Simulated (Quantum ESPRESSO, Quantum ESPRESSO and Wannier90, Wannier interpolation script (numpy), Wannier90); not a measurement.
## Turning the moments of 1T OsCl2 monolayer

Aim: see how the Hall vector of 1T OsCl2 monolayer follows the direction of the moments.

Method: PBE, plane waves, spinors with spin–orbit coupling; Wannier interpolation, in Quantum ESPRESSO and Wannier90.

**1. Starting point**

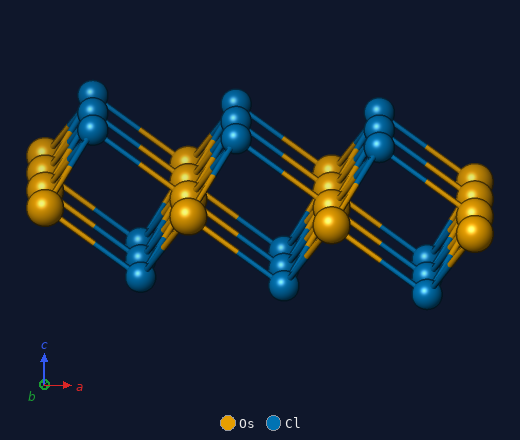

The cell as given, nearly edge on (osmium orange, chlorine blue). 3×3×1 cells are drawn. Some periodic images of atoms are drawn too.

The cell holds 3 atoms: 1 Os and 2 Cl. Cell: a = 3.375 Å, b = 3.375 Å, c = 15.840 Å, α = 90.0°, β = 90.0°, γ = 120.0°. own sheet built from covalent radii, 13 A of vacuum; start for a relaxation. Vacuum lies along c.

 

**2. Coarse relaxation**

The built sheet is only a guess, so atoms and in-plane cell are relaxed first, cheaply: no spin–orbit coupling and a coarse mesh. The height of the cell is held.

relax.in reads:

```
&control
  calculation = 'vc-relax', prefix = 'w', outdir = './tmp', pseudo_dir = './pseudo', forc_conv_thr = 2e-03, etot_conv_thr = 1e-5, nstep = 45
/
&system
  ibrav = 0, nat = 3, ntyp = 2
  ecutwfc = 67
  occupations = 'smearing', smearing = 'fd', degauss = 0.003675
  nspin = 2
  starting_magnetization(1) = 0.188
/
&electrons
  conv_thr = 1e-09, mixing_beta = 0.4, electron_maxstep = 100
/
&ions
/
&cell
  cell_dofree = '2Dxy', press_conv_thr = 2.0
/
CELL_PARAMETERS angstrom
 3.3751200000 0.0000000000 0.0000000000
 -1.6875600000 2.9229400000 0.0000000000
 0.0000000000 0.0000000000 15.8400000000
ATOMIC_SPECIES
 Os 1.0 Os.upf
 Cl 1.0 Cl.upf
ATOMIC_POSITIONS crystal
 Os 0.0000000000 0.0000000000 0.5000000000
 Cl 0.3333333300 0.6666666700 0.5896111500
 Cl 0.6666666700 0.3333333300 0.4103888500
K_POINTS automatic
 6 6 1 0 0 0
```

Started as:

```
$ OMP_NUM_THREADS=1 mpirun -n 4 pw.x -nk 4 -in relax.in > relax.out
```

What it wrote:

```text
[excerpt: banner, timings and solver notes left out]
Program PWSCF v.7.5 starts
     bravais-lattice index     =            0
     lattice parameter (alat)  =       6.3781  a.u.
     unit-cell volume          =    1054.5348 (a.u.)^3
     number of atoms/cell      =            3
     number of atomic types    =            2
     number of electrons       =        30.00
     number of Kohn-Sham states=           19
[...]
Called by *egterg:
     Called by h_psi:
                                        0.00s GPU  (    1789 calls)
     General routines
     Parallel routines
=------------------------------------------------------------------------------=
   JOB DONE.
=------------------------------------------------------------------------------=
=------------------------------------------------------------------------------=
   JOB DONE.
=------------------------------------------------------------------------------=
[key lines of the parts left out:]
!    total energy              =    -267.93275223 Ry
total magnetization       =    -0.00 Bohr mag/cell
the Fermi energy is     1.0125 ev
convergence has been achieved in  12 iterations
```

Wall time 2.5 min (4 MPI ranks of Arm Neoverse V2, shared host); 9.9 min of CPU time.

Over 10 geometries the lattice constant goes from 3.375 to 3.635 Å and the thickness between the outer atoms from 2.84 to 2.34 Å; the total force ends at 0.018 eV/Å.

**3. Relaxation**

A finer mesh and a tighter force limit carry the relaxation on; a new start also renews the basis for the changed cell.

relax.in reads:

```
&control
  calculation = 'vc-relax', prefix = 'w', outdir = './tmp', pseudo_dir = './pseudo', forc_conv_thr = 4e-04, etot_conv_thr = 1e-5, nstep = 45
/
&system
  ibrav = 0, nat = 3, ntyp = 2
  ecutwfc = 67
  occupations = 'smearing', smearing = 'fd', degauss = 0.003675
  nspin = 2
  starting_magnetization(1) = 0.188
/
&electrons
  conv_thr = 1e-09, mixing_beta = 0.4, electron_maxstep = 100
/
&ions
/
&cell
  cell_dofree = '2Dxy', press_conv_thr = 0.5
/
CELL_PARAMETERS angstrom
 3.6345222093 0.0000000000 0.0000000000
 -1.8172611047 3.1475885639 0.0000000000
 0.0000000000 0.0000000000 15.8400000000
ATOMIC_SPECIES
 Os 1.0 Os.upf
 Cl 1.0 Cl.upf
ATOMIC_POSITIONS crystal
 Os -0.0000000000 0.0000000000 0.5000000000
 Cl 0.3333333333 0.6666666667 0.5738634887
 Cl 0.6666666667 0.3333333333 0.4261365113
K_POINTS automatic
 7 7 1 0 0 0
```

What it wrote:

```text
[excerpt: banner, timings and solver notes left out]
[banner, memory and clock lines left out]
     bravais-lattice index     =            0
     lattice parameter (alat)  =       6.8683  a.u.
     unit-cell volume          =    1222.8609 (a.u.)^3
     number of atoms/cell      =            3
     number of atomic types    =            2
     number of electrons       =        30.00
[...]
-0.00000067  -0.00000000  -0.00000000           -0.10       -0.00       -0.00
  -0.00000000  -0.00000067  -0.00000000           -0.00       -0.10       -0.00
   0.00000000   0.00000000  -0.00000321            0.00        0.00       -0.47
     XML data file, charge density, pseudopotentials, collected wavefunctions
                                        0.00s GPU  (    1464 calls)
                                        0.00s GPU  (    1464 calls)
[key lines of the parts left out:]
!    total energy              =    -267.93289370 Ry
total magnetization       =     0.00 Bohr mag/cell
the Fermi energy is     0.9176 ev
convergence has been achieved in  13 iterations
```

Run time: 2.2 min. Hardware: 4 MPI ranks; 8.9 min of CPU time.

Over 9 geometries the lattice constant goes from 3.635 to 3.650 Å and the thickness between the outer atoms from 2.34 to 2.33 Å; the total force ends at 0.0052 eV/Å.

**4. The state with spin–orbit coupling, Quantum ESPRESSO**

Anomalous and spin Hall currents need spin–orbit coupling here, so the states are spinors from the start. The run fixes the density and the energy scale for the windows of the Wannier step. With the coupling on, the direction of the moments lowers the symmetry and decides which components may be finite.

Starting order: parallel moments, majority spin along (0.00, 0.00, 1.00).

scf.in reads:

```
&control
  calculation = 'scf', prefix = 'w', outdir = './tmp', pseudo_dir = './pseudo'
/
&system
  ibrav = 0, nat = 3, ntyp = 2
  ecutwfc = 63
  occupations = 'smearing', smearing = 'fd', degauss = 0.003675
  nbnd = 39
  noncolin = .true., lspinorb = .true.
  starting_magnetization(1) = 0.188, angle1(1) = 0.0000, angle2(1) = 0.0000
/
&electrons
  conv_thr = 1e-09, mixing_beta = 0.7, mixing_mode = 'plain', electron_maxstep = 100
/
CELL_PARAMETERS angstrom
 3.65023788 0.00000000 0.00000000
 -1.82511894 3.16119874 0.00000000
 0.00000000 0.00000000 15.84000000
ATOMIC_SPECIES
 Os 1.0 Os.upf
 Cl 1.0 Cl.upf
ATOMIC_POSITIONS crystal
 Os -0.00000000 -0.00000000 0.50000000
 Cl 0.33333333 0.66666667 0.57347765
 Cl 0.66666667 0.33333333 0.42652235
K_POINTS automatic
 9 9 1 0 0 0
```

Started as:

```
$ OMP_NUM_THREADS=1 mpirun -n 4 pw.x -nk 4 -in scf.in > scf.out
```

What it wrote:

```text
[excerpt: banner, timings and solver notes left out]
[banner, memory and clock lines left out]
     bravais-lattice index     =            0
     lattice parameter (alat)  =       6.8979  a.u.
     unit-cell volume          =    1233.4591 (a.u.)^3
     number of atoms/cell      =            3
     number of atomic types    =            2
     number of electrons       =        30.00
[...]
xc contribution           =     -59.40660642 Ry
     ewald contribution        =     256.38980863 Ry
     total magnetization       =     0.00     0.00     0.00 Bohr mag/cell
     absolute magnetization    =     0.00 Bohr mag/cell
     convergence has been achieved in  13 iterations
     XML data file, charge density, pseudopotentials, collected wavefunctions
                                        0.00s GPU  (     237 calls)
                                        0.00s GPU  (     237 calls)
[key lines of the parts left out:]
!    total energy              =    -268.30264958 Ry
the Fermi energy is     0.9752 ev
```

Elapsed: 73 s, on 4 MPI ranks.

Read from the output:

```yaml
fermi_energy: 0.9752 eV
magnetization: 0, 0, 0 μB
absolute_magnetization: 0 μB
```

The moments are lost.

**5. States on the Wannier mesh**

This interface needs every point of a uniform mesh, without symmetry, and many empty states for the outer window.

nscf.in reads:

```
&control
  calculation = 'nscf', prefix = 'w', outdir = './tmp', pseudo_dir = './pseudo', verbosity = 'low'
/
&system
  ibrav = 0, nat = 3, ntyp = 2
  ecutwfc = 63
  occupations = 'smearing', smearing = 'fd', degauss = 0.003675
  nbnd = 102
  noncolin = .true., lspinorb = .true.
  starting_magnetization(1) = 0.188, angle1(1) = 0.0000, angle2(1) = 0.0000
  nosym = .true., noinv = .true.
/
&electrons
  conv_thr = 1e-09, mixing_beta = 0.7, mixing_mode = 'plain', electron_maxstep = 100, diago_full_acc = .true.
/
CELL_PARAMETERS angstrom
 3.65023788 0.00000000 0.00000000
 -1.82511894 3.16119874 0.00000000
 0.00000000 0.00000000 15.84000000
ATOMIC_SPECIES
 Os 1.0 Os.upf
 Cl 1.0 Cl.upf
ATOMIC_POSITIONS crystal
 Os -0.00000000 -0.00000000 0.50000000
 Cl 0.33333333 0.66666667 0.57347765
 Cl 0.66666667 0.33333333 0.42652235
K_POINTS crystal
16
 0.0000000000 0.0000000000 0.0000000000 0.06250000
 0.0000000000 0.2500000000 0.0000000000 0.06250000
 0.0000000000 0.5000000000 0.0000000000 0.06250000
 ... (the rest of the uniform mesh)
```

Started as:

```
$ OMP_NUM_THREADS=1 mpirun -n 4 pw.x -nk 4 -in nscf.in > nscf.out
```

What it wrote:

```text
[excerpt: banner, timings and solver notes left out]
[banner, memory and clock lines left out]
     bravais-lattice index     =            0
     lattice parameter (alat)  =       6.8979  a.u.
     unit-cell volume          =    1233.4591 (a.u.)^3
     number of atoms/cell      =            3
     number of atomic types    =            2
     number of electrons       =        30.00
     number of Kohn-Sham states=          102
     kinetic-energy cutoff     =      63.0000  Ry
     charge density cutoff     =     252.0000  Ry
[...]
12.3111  12.3111  12.3399  12.3399  12.6902  12.6902  12.7756  12.7756
    13.8009  13.8009  14.0181  14.0182  14.3191  14.3191  14.7690  14.7690
    15.1666  15.1666  15.6138  15.6139  16.0571  16.0571  16.2318  16.2318
    16.5708  16.5708  17.6162  17.6162  18.5635  18.5635  18.7253  18.7253
    19.0780  19.0780  19.5579  19.5579  20.0571  20.0572
     the Fermi energy is     0.9588 ev
     (compare with:     0.9752 eV, computed in scf)
     XML data file, pseudopotentials, collected wavefunctions
                                        0.00s GPU  (     265 calls)
                                        0.00s GPU  (     265 calls)
```

Wall time 3.8 min (4 MPI ranks).

**6. Overlaps, projections and spin matrices**

Overlaps between neighbouring points give spreads and the position operator; the spin matrices serve the spin current.

pw2wan.in reads:

```
&inputpp
  outdir = './tmp', prefix = 'w', seedname = 'w'
  write_mmn = .true., write_amn = .true., write_spn = .true., spn_formatted = .true.
/
```

Started as:

```
$ OMP_NUM_THREADS=1 mpirun -n 4 pw2wannier90.x -in pw2wan.in > pw2wannier90.out
```

What it wrote:

```text
[excerpt: banner, timings and solver notes left out]
[banner, memory and clock lines left out]
     Reading nscf_save data
     ./tmp/w.save/
     IMPORTANT: XC functional enforced from input :
     Exchange-correlation= PBE
                           (   1   4   3   4   0   0   0)
     Any further DFT definition will be discarded
     Please, verify this is what you really want
     Reading collected, re-writing distributed wavefunctions
      Spin CASE ( non-collinear )
  Wannier mode is: standalone
  -----------------
  *** Reading nnkp
  -----------------
[...]
0.000000    0.000000    2.169722  2  1  1    1.000000
[... cut ...]
  *** Compute  A projections
  Number of local k points =       16
  AMN calculated
  ---------------
  *** Compute  M
  ---------------
  Number of local k points =       16
  MMN calculated
  ------------------
  *** Compute  Spin
  ------------------
  Number of local k points =       16
  SPIN calculated
  *** Orbital terms are not computed
  *** SHC terms are not computed
  ----------------
  *** Write bands
  ----------------
  *** Plot info is not printed
  *** Parity info is not printed
  ------------
  *** Stop pp
  ------------
     Internal routines:
     Internal routines:
```

It took 27 s on 4 MPI ranks.

**7. Subspace and localisation**

Wannier90 first disentangles the subspace, then fixes the gauge.

w.win reads:

```
num_wann = 28
num_bands = 94
exclude_bands = 1-8
dis_win_max = 18.93
dis_froz_max = 4.17
dis_num_iter = 200
dis_conv_tol = 1e-7
dis_mix_ratio = 0.8
num_iter = 200
conv_tol = 1e-6
conv_window = 4
num_print_cycles = 50
guiding_centres = true
spinors = true
spn_formatted = true
write_u_matrices = true
begin projections
f=-0.000000,-0.000000,0.500000:s;d
f=0.333333,0.666667,0.573478:s;p
f=0.666667,0.333333,0.426522:s;p
end projections
begin unit_cell_cart
ang
 3.65023788 0.00000000 0.00000000
 -1.82511894 3.16119874 0.00000000
 0.00000000 0.00000000 15.84000000
end unit_cell_cart
begin atoms_frac
Os -0.00000000 -0.00000000 0.50000000
Cl 0.33333333 0.66666667 0.57347765
Cl 0.66666667 0.33333333 0.42652235
end atoms_frac
mp_grid = 4 4 1
begin kpoints
 0.0000000000 0.0000000000 0.0000000000
 0.0000000000 0.2500000000 0.0000000000
 0.0000000000 0.5000000000 0.0000000000
 ... (the rest of the uniform mesh)
end kpoints
```

Started as:

```
$ OMP_NUM_THREADS=1 mpirun -n 4 wannier90.x w > wannier90.out
```

What it wrote:

```text
[excerpt: banners, tables of k-points and intermediate centres left out]
                                    SYSTEM
                                    ------
                              Lattice Vectors (Ang)
                    a_1     3.650238   0.000000   0.000000
                    a_2    -1.825119   3.161199   0.000000
                    a_3     0.000000   0.000000  15.840000
                   Unit Cell Volume:     182.77978  (Ang^3)
                        Reciprocal-Space Vectors (Ang^-1)
                    b_1     1.721308   0.993798  -0.000000
[...]
 All done: wannier90 exiting
```

Read from the output:

```
gauge-invariant spread : 29.85 Å²
diagonal spread        : 0.01016 Å²
off-diagonal spread    : 4.500 Å²
total spread           : 34.37 Å²
```

**8. Berry-phase sums**

Now the model is summed over the zone. Several meshes show the convergence; the finer ones use the symmetry of the state to skip equivalent points.

A script takes Wannier90's subspace and gauge as they are, with no iterations of its own, and reads the exact spin matrices. Pairs of states closer than 0.02 eV are damped in the spin and orbital sums (the key broadening serves the optics alone). Meshes are rounded to multiples of the Wannier mesh, and the results are averaged over the point group, which imposes its zeros and equalities. The cell holds 15.8 Å along the normal, vacuum included. Logs give S/cm of that cell; tables and results give the sheet's conductance, and components with a current or field along the normal have no meaning. The axis is that of the majority spin, which the programs print as a positive magnetization.

berry.in reads:

```
seed = w
model = wannier90
reduce_mesh = true
fermi_energy = 0.96305
temperature = 100
threads = 4
meshes = 52 52 1  112 112 1  164 164 1
outer_window = -18.15 18.93
frozen_window = -18.15 4.17
broadening = 0.05
filled_bands = 22
```

Started as:

```
$ python berry.py berry.in
```

What it wrote:

```text
Wannier interpolation of Berry-phase quantities

 bands 94, functions 28, k-points 16 (4 4 1), neighbours 8
 states in the outer window: 74 to 92; frozen: 26 to 28
 subspace: Omega_I = 29.8544 A^2 [...]; least singular value of the projections 2.30e-01; [...]; share on the trial orbitals 0.9732
 total spread 34.3650 A^2
   n      centre (A)                     spread (A^2)
   1    0.0000    0.0000    7.9200     2.6721
   2    0.0000    0.0000    7.9200     2.6721
   3    0.0000    0.0000    7.9200     1.4366
   4    0.0000    0.0000    7.9200     1.4366
   5    0.0000    0.0000    7.9200     1.3194
   6    0.0000    0.0000    7.9200     1.3194
[...]
sums are averaged over 24 operations of the point group (12 with time reversal)
 model ready after 0 s

 anomalous Hall conductivity at the Fermi level (S/cm)
   mesh            T = 0: yz          zx          xy    |  T: yz          zx          xy       seconds   points summed
   52   52    1          0.0         0.0         0.0  |         0.0         0.0         0.0       1.0      2704
  112  112    1          0.0         0.0         0.0  |         0.0         0.0         0.0       0.5      1280
  164  164    1          0.0         0.0         0.0  |         0.0         0.0         0.0       1.0      2576
 mesh 52 52 1: spin Hall z:xy x:yz y:zx     -12.2     -11.9     -12.0; orbital     -24.5     -44.2     -34.8; Nernst   0.000   0.000   0.000
 mesh 112 112 1: spin Hall z:xy x:yz y:zx     -12.2     -11.9     -12.0; orbital     -24.4     -44.2     -34.8; Nernst   0.000   0.000   0.000
 mesh 164 164 1: spin Hall z:xy x:yz y:zx     -12.2     -11.9     -12.0; orbital     -24.4     -44.2     -34.8; Nernst   0.000   0.000   0.000
 largest part removed by the averaging on the shifted mesh 52 52 1 (noise of model and mesh): ahc 0, shc 0, ohc 5

 at the Fermi level, T = 100 K: states below 22.000, density of states 0.000 /eV a cell
[...]
plasma energies xx yy zz (eV):    0.000    0.000    0.000
[...]
spin Hall conductivity ((hbar/e) S/cm); rows current, columns field
   x         0.7        0.0        0.0
             0.0       -0.7      -11.9
             0.0       12.0        0.0
   y         0.0       -0.7       11.9
            -0.7        0.0        0.0
           -12.0        0.0        0.0
   z         0.0      -12.2        0.0
            12.2        0.0        0.0
             0.0        0.0        0.0
 orbital (atom-centred) Hall conductivity ((hbar/e) S/cm); rows current, columns field
   x        36.1        0.0        0.0
             0.0      -36.1      -44.2
             0.0       34.8        0.0
   y         0.0      -36.1       44.2
           -36.1        0.0        0.0
           -34.8        0.0        0.0
   z         0.0      -24.4        0.0
            24.4        0.0        0.0
             0.0        0.0        0.0
[...]
hybrid Wannier centres of the lowest 22 bands of the model
   normal  place   least direct gap (eV)   Z2
   b3      0.0          1.336                  0

 done after 3 s
```

Wall time 3.8 s (4 threads); peak memory 0.15 GiB; 11 s of CPU time.

The model could not be held against a path, so its sums are not taken as properties.

Read from the output:

```yaml
least_singular_value_of_the_projections: 0.2298
```

[end of part 1 of 2]

[Logs and program files are shortened in this print: banners, set-up blocks, solver, clock and traceback lines can be left out without a mark of their own.]

[Logs are printed without paths, hosts, clocks, repeated set-up lines and the standing remarks that a program may print on its own settings, such as how far it seeks lower states.]

[Hosts, paths, dates, database ids (printed as entryN), source tags and the programs' standing remarks are cut or masked in the printed files.]

[Where a cell is said to come from a database of computed structures, the database is the Materials Project.]

[Lattice constants of own cells that a recipe calls measured were typed without a cited source.]
